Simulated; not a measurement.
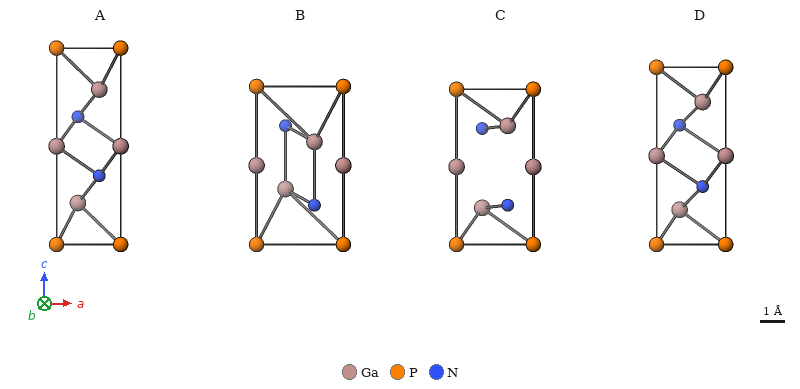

4 geometries from one relaxation of solid Ga3PN2 (a generated structure, set up in P-3m1) (coarse preliminary run), in shuffled order. Style: ball-and-stick. Shown: the cell of the calculation, along the b axis.

All numbers below come from DFT PBE, scalar-relativistic, plane waves, PAW. Settings: plane-wave cutoff 420 eV; k-point mesh 6 × 6 × 4; occupations gaussian; smearing width 0.1 eV; no spin polarisation; cell and atoms relaxed; force threshold 0.04 eV/Å; at most 70 steps.

Question: Put them in the order of the run, from the start to the converged end.

Answer: B, C, D, A. They are steps 0, 4, 7, 17, at +7.977 eV per cell of the calculation, +4.974 eV per cell of the calculation, +1.119 eV per cell of the calculation relative to the last. Over 14 accepted moves (17 points after the start) the energy falls by 7.977 eV per cell of the calculation. Largest force component: 1.2 eV/Å at the start, 0.02 eV/Å at the end. The pressure goes from −10.43 to 0.08 GPa. The line search rejected the trial step at point 9 of the run, counted from 0. At 2 points the geometry stayed and the basis and grid were re-selected for the new cell (energy shift of 92.8 meV per cell of the calculation at most each time). The largest moves relative to the cell, 1.17 Å, are those of Ga atoms. By element the largest moves are Ga 1.17 Å, N 0.85 Å. P stays in place. The drawn cell changes as follows: a = b 4.290 → 3.166 Å (−26.2 %), c 6.762 → 8.404 Å (+24.3 %); the volume changes by −32.3 %. Among the contacts that change: Ga–N 2.712 → 3.689 Å, Ga–P 3.429 → 2.548 Å, Ga–P 3.381 → 4.202 Å, Ga–N 3.005 → 2.221 Å. New near contacts form, among them: Ga–N (3.01 → 2.22 Å). The space group stays P-3m1 (No. 164). Cost: 96 s on 1 thread of AMD EPYC 7R43 64-Core Processor (Zen 3) (shared host), peak memory 0.46 GiB.
